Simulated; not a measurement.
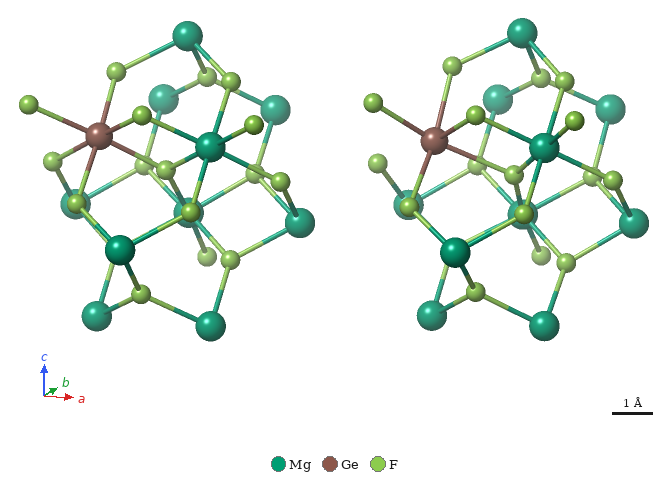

Two geometries of a defect cell of composition Mg22Ge2F48, drawn at one scale. One is the start of a relaxation, the other its converged end. The picture is a ball-and-stick view of the atoms within 4.2 Å of the atom that moves most (axes of the cell of the calculation, reduced to other axes (origin shifted)), seen slightly off an axis. Lengths and directions refer to the drawn axes.

Computed with an electronic-structure code, DFT, PBEsol, PAW, plane waves. Settings: plane-wave cutoff 420 eV; k-point mesh 1 × 1 × 1; mesh shifted by (0.25, 0.25, 0.25); no spin polarisation; atoms relaxed in a fixed cell; force threshold 0.03 eV/Å; at most 80 steps.

Which of the two is the end point?

The right one is the relaxed one. An F atom moves most: 0.38 Å along [3 1 −1]. Largest moves by element: F 0.38 Å, Ge 0.15 Å, Mg 0.12 Å. The cell doesn't change. Some distances before and after: F–Ge 2.044 → 2.332 Å, F–Ge 1.968 → 2.236 Å, F–Ge 1.929 → 2.143 Å, F–Mg 2.046 → 1.899 Å. Bond angles that change, for instance: Mg–F–Mg 127.7° → 148.4°, Mg–F–Ge 133.9° → 117.7°, F–Ge–F 99.7° → 83.9°. After 6 geometry steps the energy has fallen by 2.935 eV per cell of the calculation. The largest force component goes from 2.4 to 0.022 eV/Å.

Run time: the PBEsol relaxation behind this (72 atoms in its input) took 11 s of wall time on one NVIDIA GB300 GPU, with 8 threads of Arm Neoverse V2. The command was `dft run in.yaml --threads 8 --pin off --max-ram 118750MiB --runs-dir r --events-out ev --progress --plain --backend cuda --devices 0,`. The host was shared with other jobs. The program was a development build.
